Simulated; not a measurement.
# V/MgO/Au: predicting the conductance of a thicker barrier

**Method.** Plane waves with PAW datasets, PBE. Interfaces are relaxed in a short slab (with D3(BJ) where the barrier is layered), set between ideal electrode layers that go on as semi-infinite leads, and the zero-bias conductance G at 300 K comes from T(E) on a typed mesh. The error is the largest of the program's estimates from energy step, mesh, the leads' potential steps and neutrality; its separate bound for narrow resonances between the energies solved isn't counted and can be far larger. The lower electrode is V (bcc 001), the upper Au (fcc 001) and the barrier MgO (rock salt 001), on a net of side 3.005 Å; d is the distance between the electrodes' last planes.

What is known so far:

| planes in the barrier | d (Å) | G (S/m²) | error (%) | lead step (meV) |
| --- | --- | --- | --- | --- |
| 2 | 7.36 | 4.59e12 | 33 | 17 |
| 3 | 9.54 | 2.59e11 | 50 | 16 |
| 4 | 11.73 | 2.00e10 | 60 | 16 |
| 5 | 13.91 | 1.86e9 | 38 | 16 |
| 6 | 16.09 | 2.38e8 | 46 | 16 |
| 7 | 18.28 | 3.45e7 | 49 | 16 |
| 9 | 22.64 | 1.08e6 | 48 | 16 |

Task: A further run has 10 planes, d = 24.83 Å. Fit G ∝ exp(−βd) to the rows shown and predict its conductance.

**Worked fit.** Take y = ln G: 29.15, 26.28, 23.72, 21.34, 19.29, 17.36 and 13.89. The means are d = 14.22 Å and y = 21.58; Σ(Δd Δy) = −165.41 and Σ(Δd)² = 166.14, so the slope is −0.996 Å⁻¹ (β = 0.996 Å⁻¹). At d = 24.83 Å, y = 21.58 − 0.996 × 10.61 = 11.01, or G = 6.07e4 S/m².

Check: The run gave 2.12e5 S/m², with an error estimate of 52 % and a lead step of 16 meV. The prediction is 0.286 times that, too low by a factor of 3.5. Step by step the slopes are 1.32, 1.17, 1.09, 0.94, 0.88, 0.80 and 0.74 Å⁻¹, falling with thickness. How much of this is a real bend and how much error of the rows wasn't traced.

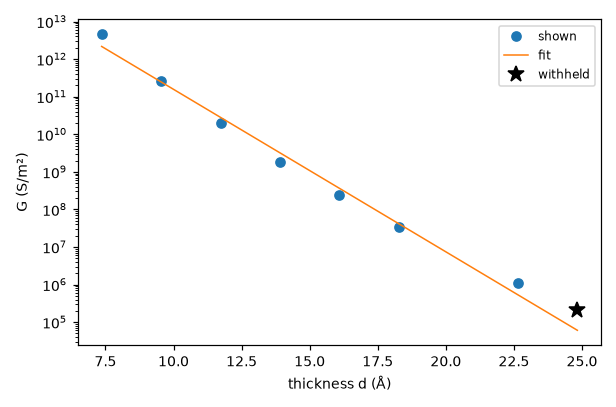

Fit and withheld run.

Caveats: The interfaces are ideal, one cell wide, strained to a common net and relaxed from one registry with their symmetry kept. PBE's gaps are too small, so true decay constants are likely larger where the Fermi level lies deep in a gap. No spin-orbit coupling, phonons, disorder or image charges enter. The rows shown are chosen by tests on error estimates (under 100 to 120 %), lead steps (under 150 meV, though the program warns over 25), intact interfaces and, for fits, a steady trend in the rows shown; the data set holds 414 series of this kind, and not all pass.

Measured cost of this study's runs, whether or not they are used above (PBE, cutoff 420 eV), all on 4 threads of Arm Neoverse V2, shared host:

| run | formula | atoms | k-mesh | wall time |
| --- | --- | --- | --- | --- |
| cell relaxation | V | 2 | 12×12×11 | 3.8 s |
| cell relaxation | Au | 2 | 12×12×8 | 5.1 s |
| relaxation of atoms | MgVAuO | 16 | 8×8×1 | 82 s |
| SCF and transmission | Mg2V11Au8O2 | 23 | 10×10×1 | 3.9 min |
| SCF and transmission | Mg3V11Au8O3 | 25 | 10×10×1 | 4.1 min |
| SCF and transmission | Mg4V11Au8O4 | 27 | 10×10×1 | 4.6 min |
| SCF and transmission | Mg5V11Au8O5 | 29 | 10×10×1 | 4.9 min |
| SCF and transmission | Mg6V11Au8O6 | 31 | 10×10×1 | 5.3 min |
| SCF and transmission | Mg7V11Au8O7 | 33 | 10×10×1 | 5.7 min |
| SCF and transmission | Mg9V11Au8O9 | 37 | 10×10×1 | 6.6 min |
| SCF and transmission | Mg10V11Au8O10 | 39 | 10×10×1 | 7.4 min |
